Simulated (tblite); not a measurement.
## Geometry relaxation, with input and output: CH₃N

The run: geometry relaxation of CH₃N (methylenimine). Method and program: GFN2-xTB geometry optimisation, gas phase (tblite 0.8.0).

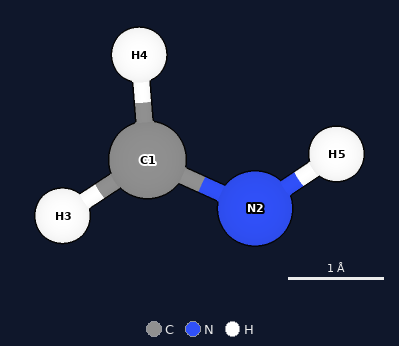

The structure as given in the input (ball-and-stick view, seen on its broad side; atoms are numbered from 1 in the order of the input). Bond lengths as drawn: C–H 1.08 to 1.11 Å, C–N 1.24 Å and H–N 1.05 Å.

**The input**
```
{"job": {"kind": "relax", "xc": "GFN2-xTB", "basis": "xTB"}, "charge": 0, "multiplicity": 1}
C     -0.424200    -0.043500    -0.010000
N      0.740900    -0.474600    -0.060100
H     -1.282100    -0.698900    -0.058500
H     -0.582500     1.057200     0.063300
H      1.565200     0.165400     0.031000
```

The first line tells a small driver script what to run in tblite; the rest is the geometry in Å.

Run as:
```bash
OMP_NUM_THREADS=1 python <driver script> task.json out
```

**Log**
```
step      E/eV     max force
  0    -177.73152    1.743
  1    -177.78931    1.156
  2    -177.81963    0.852
  3    -177.83759    0.357
  4    -177.84030    0.087
  5    -177.84055    0.077
  6    -177.84137    0.072
  7    -177.84149    0.052
  8    -177.84157    0.014
  9    -177.84158    0.012
 10    -177.84160    0.011
 11    -177.84161    0.009
```

**Trajectory as extended XYZ (Å, eV, eV/Å), 12 frames, from step=0 to step=11**
```
5
Properties=species:S:1:pos:R:3:forces:R:3 step=0 energy=-177.73152
C    -0.4242   -0.0435   -0.0100    0.5850   1.6420   0.0240
N     0.7409   -0.4746   -0.0601    1.0720  -0.8610   0.1580
H    -1.2821   -0.6989   -0.0585    0.2000  -0.0180  -0.0550
H    -0.5825    1.0572    0.0633   -0.6640  -0.4340   0.0650
H     1.5652    0.1654    0.0310   -1.1930  -0.3290  -0.1920
5
Properties=species:S:1:pos:R:3:forces:R:3 step=1 energy=-177.78931
C    -0.4158   -0.0200   -0.0096    1.1360  -0.1910  -0.0930
N     0.7562   -0.4869   -0.0579   -0.7190  -0.3100   0.1570
H    -1.2793   -0.6991   -0.0593    0.5740   0.3510  -0.0240
H    -0.5920    1.0511    0.0642   -0.5020   0.1440   0.0820
H     1.5481    0.1607    0.0283   -0.4900   0.0060  -0.1220
5
Properties=species:S:1:pos:R:3:forces:R:3 step=2 energy=-177.81963
C    -0.3931   -0.0111   -0.0110   -0.4830  -0.3820  -0.0580
N     0.7524   -0.4982   -0.0542    0.2180  -0.3820   0.0960
H    -1.2685   -0.6936   -0.0601    0.7010   0.4850  -0.0110
H    -0.6050    1.0502    0.0660   -0.2920   0.2780   0.0650
H     1.5314    0.1584    0.0249   -0.1440   0.0010  -0.0920
5
Properties=species:S:1:pos:R:3:forces:R:3 step=3 energy=-177.83759
C    -0.3890   -0.0114   -0.0125   -0.1860  -0.1950  -0.0090
N     0.7549   -0.5108   -0.0506   -0.1030  -0.0990   0.0690
H    -1.2516   -0.6830   -0.0607    0.3010   0.1900  -0.0270
H    -0.6168    1.0539    0.0680   -0.0980   0.0760   0.0260
H     1.5197    0.1569    0.0215    0.0860   0.0280  -0.0590
5
Properties=species:S:1:pos:R:3:forces:R:3 step=4 energy=-177.84030
C    -0.3892   -0.0129   -0.0130   -0.0110   0.0410   0.0220
N     0.7534   -0.5158   -0.0484   -0.0220   0.0510   0.0560
H    -1.2428   -0.6777   -0.0615    0.0150  -0.0200  -0.0360
H    -0.6218    1.0552    0.0690   -0.0290  -0.0180   0.0080
H     1.5176    0.1569    0.0195    0.0470  -0.0540  -0.0490
5
Properties=species:S:1:pos:R:3:forces:R:3 step=5 energy=-177.84055
C    -0.3895   -0.0124   -0.0127   -0.0030   0.0370   0.0210
N     0.7531   -0.5152   -0.0475   -0.0150   0.0340   0.0480
H    -1.2423   -0.6778   -0.0620    0.0050  -0.0250  -0.0330
H    -0.6224    1.0551    0.0691   -0.0330  -0.0020   0.0070
H     1.5182    0.1561    0.0187    0.0460  -0.0440  -0.0430
5
Properties=species:S:1:pos:R:3:forces:R:3 step=6 energy=-177.84137
C    -0.3907   -0.0096   -0.0107    0.0120  -0.0050   0.0090
N     0.7512   -0.5125   -0.0421    0.0270  -0.0240  -0.0010
H    -1.2395   -0.6789   -0.0655   -0.0230  -0.0240  -0.0070
H    -0.6266    1.0551    0.0700   -0.0390   0.0610   0.0020
H     1.5228    0.1516    0.0139    0.0240  -0.0080  -0.0030
5
Properties=species:S:1:pos:R:3:forces:R:3 step=7 energy=-177.84149
C    -0.3908   -0.0090   -0.0101    0.0100  -0.0050   0.0050
N     0.7511   -0.5123   -0.0409    0.0180  -0.0210  -0.0100
H    -1.2391   -0.6794   -0.0664   -0.0170  -0.0140   0.0000
H    -0.6281    1.0560    0.0703   -0.0290   0.0430  -0.0010
H     1.5241    0.1504    0.0128    0.0170  -0.0030   0.0050
5
Properties=species:S:1:pos:R:3:forces:R:3 step=8 energy=-177.84157
C    -0.3906   -0.0087   -0.0096    0.0020   0.0010   0.0010
N     0.7513   -0.5124   -0.0402    0.0020  -0.0020  -0.0140
H    -1.2390   -0.6800   -0.0671    0.0000   0.0020   0.0070
H    -0.6299    1.0574    0.0705   -0.0120   0.0040  -0.0040
H     1.5254    0.1494    0.0120    0.0080  -0.0040   0.0110
5
Properties=species:S:1:pos:R:3:forces:R:3 step=9 energy=-177.84158
C    -0.3905   -0.0087   -0.0096    0.0000   0.0030  -0.0010
N     0.7514   -0.5125   -0.0404   -0.0010   0.0040  -0.0110
H    -1.2391   -0.6800   -0.0670    0.0040   0.0040   0.0060
H    -0.6303    1.0576    0.0704   -0.0080  -0.0040  -0.0030
H     1.5256    0.1493    0.0122    0.0060  -0.0060   0.0090
5
Properties=species:S:1:pos:R:3:forces:R:3 step=10 energy=-177.84160
C    -0.3904   -0.0086   -0.0095   -0.0020   0.0050  -0.0030
N     0.7516   -0.5125   -0.0411   -0.0040   0.0090  -0.0050
H    -1.2391   -0.6800   -0.0667    0.0060   0.0040   0.0050
H    -0.6309    1.0578    0.0702   -0.0020  -0.0110  -0.0010
H     1.5261    0.1490    0.0126    0.0020  -0.0070   0.0040
5
Properties=species:S:1:pos:R:3:forces:R:3 step=11 energy=-177.84161
C    -0.3903   -0.0084   -0.0095   -0.0020   0.0040  -0.0040
N     0.7515   -0.5123   -0.0416   -0.0040   0.0070   0.0000
H    -1.2390   -0.6799   -0.0664    0.0050   0.0020   0.0030
H    -0.6315    1.0578    0.0701    0.0010  -0.0090   0.0000
H     1.5265    0.1486    0.0130    0.0000  -0.0050   0.0010
```

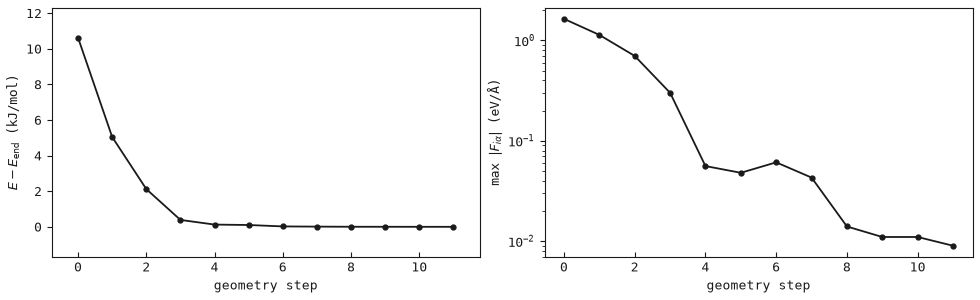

Progress of the relaxation, step by step (steps are counted from 0).

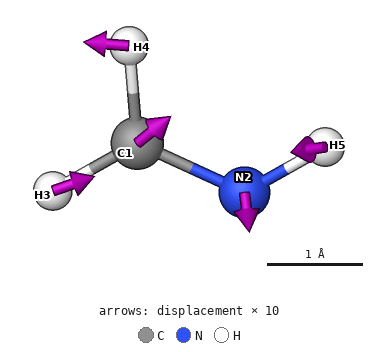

The starting structure with the displacements as pink arrows, magnified 10 times (ball-and-stick view, seen at a tilt). The two geometries are laid on each other by the best rigid fit. The largest moves after the best rigid fit, 0.049 Å, are those of C1 and H4. By element the largest moves are H 0.049 Å, C 0.049 Å, N 0.044 Å. Among the contacts that change: N2–H5 1.048 → 1.020 Å, C1–H4 1.114 → 1.096 Å, C1–N2 1.243 → 1.248 Å. Among the angles that change: N2–C1–H4 118.6° → 126.6°, C1–N2–H5 121.5° → 115.6°, N2–C1–H3 122.1° → 117.7°. Over 11 geometry steps the energy falls by 10.6 kJ/mol. The largest force component goes from 1.6 to 0.009 eV/Å. (Atoms are counted from 1 in the order of the input.)

**Results in brief**

| quantity | value |
| --- | --- |
| outcome | converged |
| total energy | −177.8416 eV |
| hardware | 1 CPU thread, shared host |
| peak memory | 0.19 GiB |

The GFN2-xTB geometry optimisation behind this (5 atoms in its input) took 0.03 s of wall time on one thread of Intel Xeon at 2.6 GHz. The machine was shared with other jobs.
